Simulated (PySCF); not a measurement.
## C4H4BFSi: one change and its effect

System: C4H4BFSi.
Method of run A: TDDFT HF/def2-SVPD, vertical, gas phase, core orbitals frozen in the response (PySCF 2.14.0).

The geometry comes from this level: PBE0-D3(BJ)/def2-SVP. Text and figures count atoms from 1; the logs count them from 0 in places.

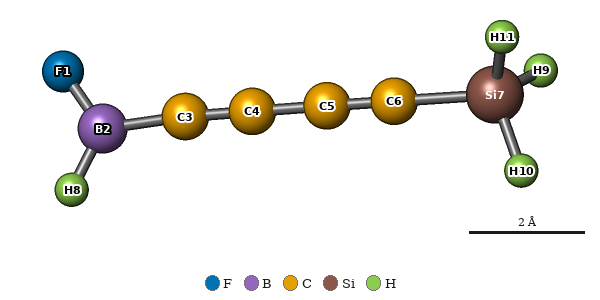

Figure 1. The structure as given in the input (ball-and-stick view, seen at a tilt; atoms are numbered from 1 in the order of the input). Bond lengths as drawn: B–C 1.52 Å, B–F 1.32 Å, B–H 1.21 Å, C–C 1.23 to 1.36 Å, C–Si 1.84 Å and H–Si 1.49 Å.

**Input file, run A**
```
{"job": {"kind": "uv", "xc": "HF", "basis": "def2-SVPD", "ip": true}, "charge": 0, "multiplicity": 1}
F      4.428380     0.175129     1.619617
B      3.819770     0.360123     0.462526
C      2.309572     0.192418     0.354211
C      1.100760     0.057246     0.187342
C     -0.241501    -0.100592     0.000802
C     -1.446320    -0.247606    -0.175565
Si    -3.248712    -0.474319    -0.441270
H      4.491558     0.657720    -0.495427
H     -3.617300    -1.868438    -0.063549
H     -3.567677    -0.235519    -1.877656
H     -3.988280     0.498063     0.412733
```

The first line tells a small driver script what to run in PySCF; the rest is the geometry in Å.

Command:
```bash
OMP_NUM_THREADS=1 python <driver script> task.json out
```

Hardware: 1 CPU thread, shared host.

**Output (run A)**
```
final grid: 101064 points
cycle   1  E = -566.3997924776  dE =  1.051e+00  |g| = 5.735e-01  |ddm| = 1.496e+01
cycle   2  E = -566.4969479766  dE = -9.716e-02  |g| = 2.637e-01  |ddm| = 4.404e+00
cycle   3  E = -566.5108035491  dE = -1.386e-02  |g| = 8.812e-02  |ddm| = 1.695e+00
cycle   4  E = -566.5131053637  dE = -2.302e-03  |g| = 2.472e-02  |ddm| = 5.173e-01
cycle   5  E = -566.5132898552  dE = -1.845e-04  |g| = 1.113e-02  |ddm| = 1.716e-01
cycle   6  E = -566.5133350020  dE = -4.515e-05  |g| = 3.160e-03  |ddm| = 9.003e-02
cycle   7  E = -566.5133501050  dE = -1.510e-05  |g| = 1.694e-03  |ddm| = 2.948e-02
cycle   8  E = -566.5133567395  dE = -6.635e-06  |g| = 1.108e-03  |ddm| = 9.078e-03
cycle   9  E = -566.5133599121  dE = -3.173e-06  |g| = 5.626e-04  |ddm| = 9.027e-03
cycle  10  E = -566.5133607513  dE = -8.392e-07  |g| = 1.465e-04  |ddm| = 5.721e-03
cycle  11  E = -566.5133607976  dE = -4.630e-08  |g| = 5.912e-05  |ddm| = 1.817e-03
cycle  12  E = -566.5133608031  dE = -5.513e-09  |g| = 2.837e-05  |ddm| = 3.026e-04
cycle  13  E = -566.5133608044  dE = -1.228e-09  |g| = 1.371e-05  |ddm| = 1.248e-04
cycle  14  E = -566.5133608046  dE = -2.160e-10  |g| = 5.546e-06  |ddm| = 8.106e-05
converged SCF energy = -566.5133608046

Static polarisability (au): isotropic 95.314, principal 57.865 60.737 167.342

Singlet excitations
state   eV       nm        f      main configurations
  1   3.3158    373.9   0.00001   H->L 0.82
  2   4.0832    303.6   0.01541   H-1->L 0.50, H->L+1 0.26
  3   4.3323    286.2   0.00001   H-1->L+1 0.60, H-1->L+2 0.13, H-1->L+3 0.11
  4   5.9940    206.8   0.00053   H-2->L 0.38, H-4->L 0.17, H->L+5 0.15
  5   6.6675    186.0   0.23465   H-3->L 0.24, H-5->L 0.11, H-2->L+1 0.10
  6   6.9301    178.9   0.00192   H-3->L+1 0.31, H-5->L+1 0.15
  7   7.3764    168.1   2.53711   H->L+1 0.39, H-1->L 0.36
  8   7.6658    161.7   0.04682   H->L+2 0.61, H->L+4 0.15
  9   7.8221    158.5   0.00807   H-6->L 0.67, H-6->L+5 0.10
 10   7.8897    157.1   0.00301   H-1->L+2 0.55, H-1->L+4 0.15, H-1->L+1 0.11

Triplet excitations (Tamm-Dancoff, eV): 2.7925 3.2829 3.5387 4.3399
Vertical ionisation energy (delta-SCF) = 8.7166 eV
```

The input of run B differs as follows (lines with − go, lines with + come):
```diff
-"xc": "HF"
+"xc": "wB97X-D"
```

How does run B compare with run A?

The total energies belong to different methods, so their difference says nothing on which is more stable or more accurate. The HOMO goes from −10.12 to −9.52 eV. The LUMO goes from 0.80 to −0.98 eV. The lowest excitation goes from 3.32 to 3.57 eV. The strongest computed line goes from 7.38 to 6.41 eV (the strongest in each run, whichever transition that is). The method changes from HF to wB97X-D. The SCF takes 15 iterations against 14.

**Output (run B)**
```
coarse grid: 10624 points
cycle   1  E = -568.4199252791  dE =  7.801e-01  |g| = 5.046e-01  |ddm| = 2.402e+01
cycle   2  E = -568.4327985068  dE = -1.287e-02  |g| = 5.372e-01  |ddm| = 2.679e+00
cycle   3  E = -568.4786969809  dE = -4.590e-02  |g| = 6.453e-02  |ddm| = 1.191e+00
cycle   4  E = -568.4795999114  dE = -9.029e-04  |g| = 2.964e-02  |ddm| = 3.307e-01
cycle   5  E = -568.4797929941  dE = -1.931e-04  |g| = 1.755e-02  |ddm| = 1.724e-01
cycle   6  E = -568.4798692457  dE = -7.625e-05  |g| = 2.071e-03  |ddm| = 5.924e-02
cycle   7  E = -568.4798717164  dE = -2.471e-06  |g| = 8.185e-04  |ddm| = 3.715e-02
final grid: 101064 points
cycle   8  E = -568.5616846070  dE = -8.370e-05  |g| = 4.472e-03  |ddm| = 8.512e-01
cycle   9  E = -568.5616858285  dE = -1.221e-06  |g| = 4.436e-03  |ddm| = 7.163e-02
cycle  10  E = -568.5616893970  dE = -3.569e-06  |g| = 8.838e-04  |ddm| = 1.250e-02
cycle  11  E = -568.5616895923  dE = -1.953e-07  |g| = 4.280e-04  |ddm| = 5.043e-03
cycle  12  E = -568.5616896409  dE = -4.857e-08  |g| = 1.436e-04  |ddm| = 1.818e-03
cycle  13  E = -568.5616896485  dE = -7.533e-09  |g| = 4.014e-05  |ddm| = 1.675e-03
cycle  14  E = -568.5616896496  dE = -1.136e-09  |g| = 3.085e-05  |ddm| = 2.107e-04
cycle  15  E = -568.5616896501  dE = -5.572e-10  |g| = 9.275e-06  |ddm| = 9.374e-05
converged SCF energy = -568.5616896501

Static polarisability (au): isotropic 103.552, principal 60.603 64.233 185.821

Singlet excitations
state   eV       nm        f      main configurations
  1   3.5711    347.2   0.00002   H->L 0.95
  2   4.2097    294.5   0.03747   H-1->L 0.60, H->L+1 0.36
  3   4.6480    266.7   0.00000   H-1->L+1 0.96
  4   5.9862    207.1   0.00261   H-2->L 0.51, H->L+3 0.24, H-5->L 0.19
  5   6.4072    193.5   1.32610   H->L+1 0.36, H-1->L 0.22, H-1->L+3 0.12
  6   6.4284    192.9   0.00422   H-4->L 0.66, H-5->L 0.14
  7   6.8125    182.0   0.89547   H-3->L 0.29, H->L+1 0.17, H-6->L 0.14
  8   7.0602    175.6   0.00169   H-3->L+1 0.47, H-6->L+1 0.35
  9   7.3224    169.3   0.00004   H->L+3 0.63, H-2->L 0.17
 10   7.3961    167.6   0.00173   H->L+2 0.79

Triplet excitations (Tamm-Dancoff, eV): 3.2142 3.3473 3.7846 4.4115
Vertical ionisation energy (delta-SCF) = 9.6904 eV
Vertical electron affinity (delta-SCF) = 0.9142 eV
```

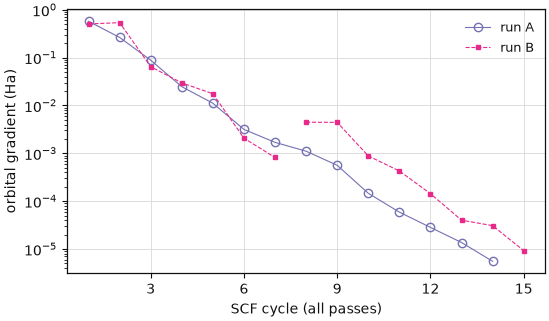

Figure 2. Convergence of the two runs: orbital gradient against the SCF cycle. A break in a curve parts two SCF passes (coarse and final grid). Run A takes 14 cycles in all, and run B takes 15.

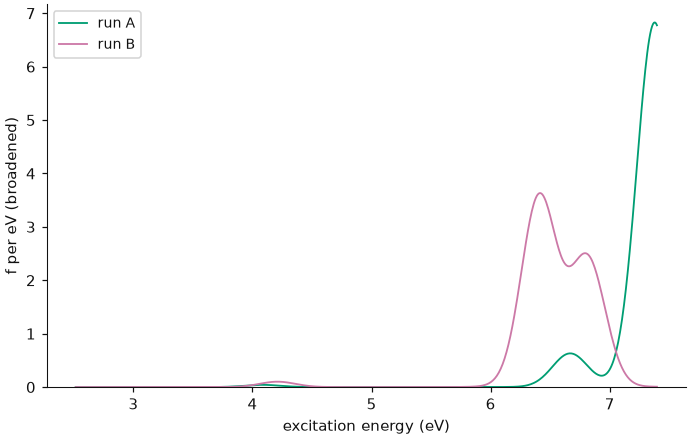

Figure 3. Absorption of the two runs from their computed states, each broadened by a Gaussian of 0.35 eV full width; the range ends where the shorter list of states ends.

**The two runs side by side**

```tsv
quantity	run A	run B
outcome	converged	converged
total energy (hartree)	−566.513361	−568.561690
HOMO (eV)	−10.12	−9.52
LUMO (eV)	0.80	−0.98
dipole moment (D)	1.88	1.87
lowest excitation (eV)	3.32	3.57
SCF iterations	14	15
strongest computed line (eV)	7.38	6.41
basis functions	179	179
wall time (shared host)	26 s	89 s
```

Hardware used for the timed runs behind this: one thread of Arm Neoverse V1. The machines were shared with other jobs.
